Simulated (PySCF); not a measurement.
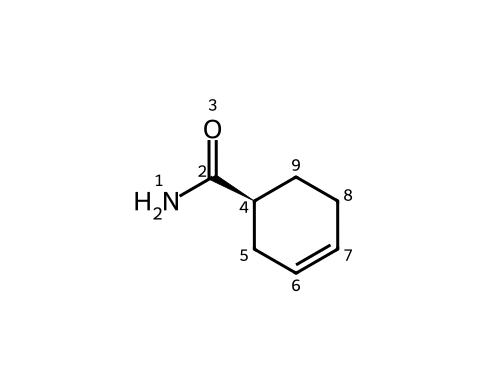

Skeletal drawing with numbered atoms; wedges and dashes mark any stereocentres. The configuration is that of a computed structure (PBE0-D3(BJ)/def2-SVP).

Question: Assign CIP descriptors.

Answer: C4: S.

Run time: the PBE0-D3(BJ)/def2-SVP geometry optimisation behind this (20 atoms in its input) took 3.5 min on one thread (processor not recorded).
